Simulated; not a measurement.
## Electronic structure of GeSe$_{2}$ (slab) in real space

Input file:

```
crystal:
  lattice:
    - [3.589, 0.0, 0.0]
    - [-1.7945, 3.1081651742, 0.0]
    - [0.0, 0.0, 32.0]
  atoms:
    - { symbol: Ge, position: [0.0, 0.0, 0.5] }
    - { symbol: Se, position: [0.3333333333, 0.6666666667, 0.552375] }
    - { symbol: Se, position: [0.6666666667, 0.3333333333, 0.447625] }
  periodic: [true, true, false]
basis:
  ecutwfc: 420
kpoints:
  mp_grid: { grid: [15, 15, 1] }
hamiltonian:
  xc: pbe
  pseudopotentials: { kind: paw, paw: { folder: soft_1 } }
  dispersion: d3bj
scf:
  occupations: { method: gaussian, width: 0.1 }
output:
  forces: true
  stress: true
  eigenvalues: true
  write_density: true
  write_potential: true
  elf: true
  volumetric_format: npy
```

Run with:

```sh
dft run input.yaml --threads 1 --pin off --max-ram 3072MiB --backend cpu --events-out ev --progress --plain --runs-dir out
```

A point of a scan over the structure, not its minimum; not relaxed (largest force 1.3 eV/Å); PAW files of the earlier set (soft_1).

These are results of an electronic-structure code, DFT PBE+D3(BJ), scalar-relativistic, plane waves, PAW, not measurements.

The density is the valence pseudo-density of a PAW calculation; it isn't the true density close to the nuclei.

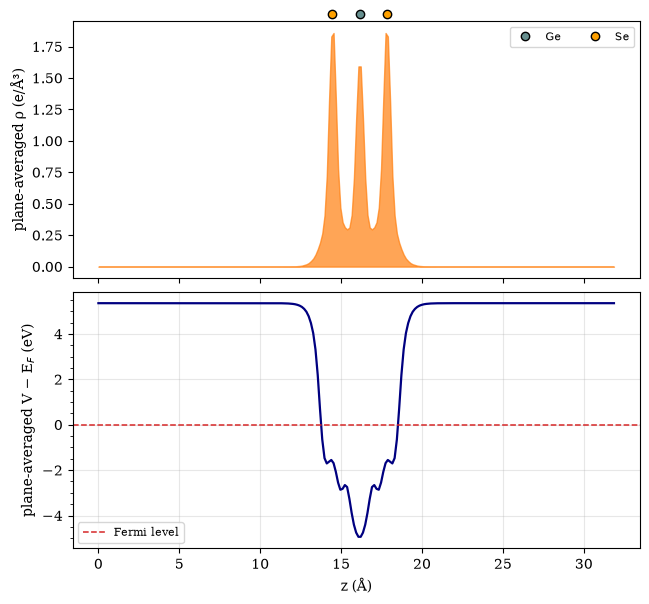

Figure 1. Plane average of the electrostatic potential energy of an electron and of the valence electron density across the slab. Circles mark the heights of the atoms.

Question: What is the work function?

Answer: The potential is flat in the vacuum, 5.35 eV above the Fermi level; this is the work function, the same on both faces.

Question: How thick is the slab, and how wide the vacuum?

Answer: The outermost nuclei are 3.4 Å apart, in 3 atomic planes; the vacuum between periodic images is 28.6 Å wide.

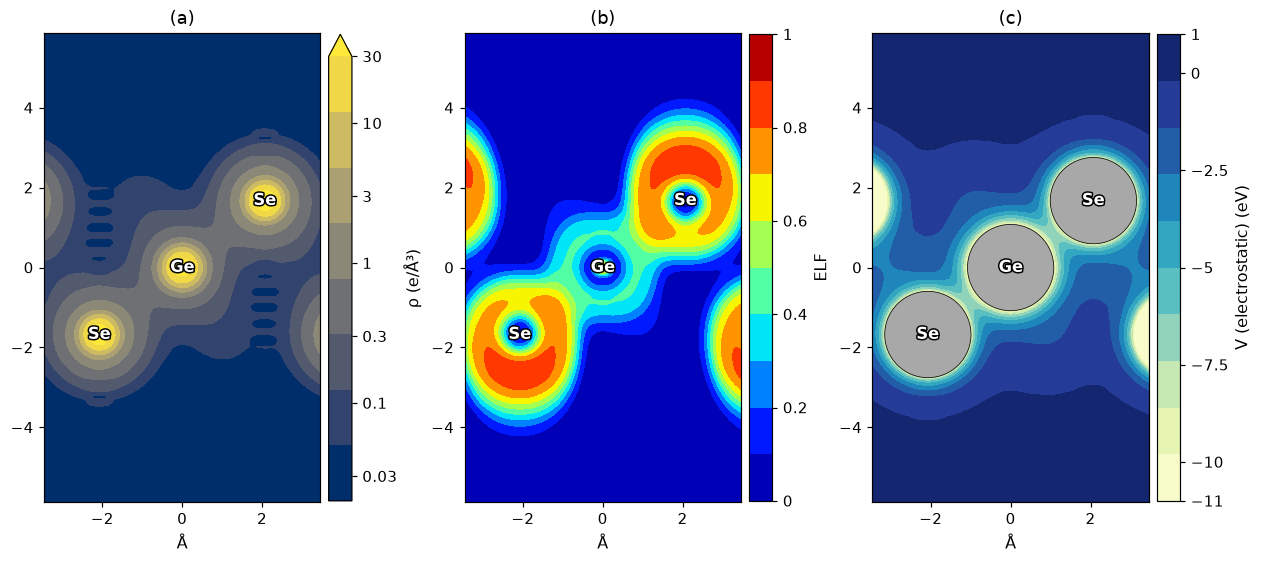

Figure 2. (a) valence charge density (pseudo); (b) electron localisation function; (c) electrostatic potential energy of an electron on the (110) plane of the calculation cell, a cut from vacuum to vacuum. Grey discs cover the atomic cores in the potential map.

Question: Describe what can be read from this map.

Answer: The section cuts through Ge and Se sites. Ge–Se (2.66 Å): ρ at the midpoint is about 0.38 e/Å³; the ELF is about 0.65 at the midpoint. The density dies away to nearly zero in the vacuum. The ELF also peaks beside Se, away from the bonds: lone-pair regions. The features right at Ge lie inside the PAW spheres, where the map follows smoothed inner orbitals and isn't to be read closely. Outside the cores the potential energy rises away from the atoms and is highest in the vacuum; its zero is arbitrary.

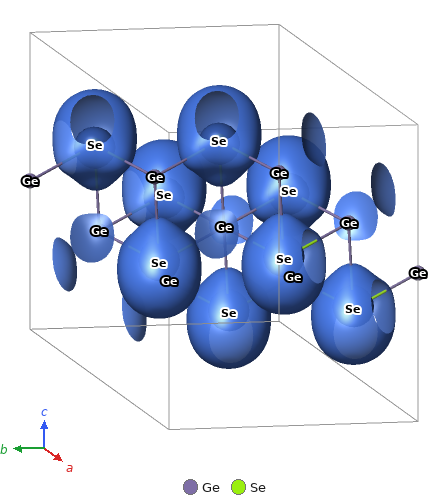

Figure 3. Isosurface of the ELF at 0.65 (blue), seen at an oblique angle. Core shells and regions of very low density are left out. Sticks mark near contacts.

Question: Identify the bonds, lone pairs and shells in this picture.

Answer: The ELF exceeds this value in two regions wrapped around Se (the valence shell of each), counted in one cell of 3 atoms. Counts are for one cell; the picture repeats the cell along the surface.

Question: Metal or insulator at this level of theory?

Answer: It is gapless in this calculation (a metal or semimetal).

Cost: the PBE+D3(BJ) single point behind this (3 atoms in its input) needed 37 s (wall time) on one thread of Arm Neoverse N1, with a peak memory of 0.59 GiB. The host was shared, and the program was a development build.
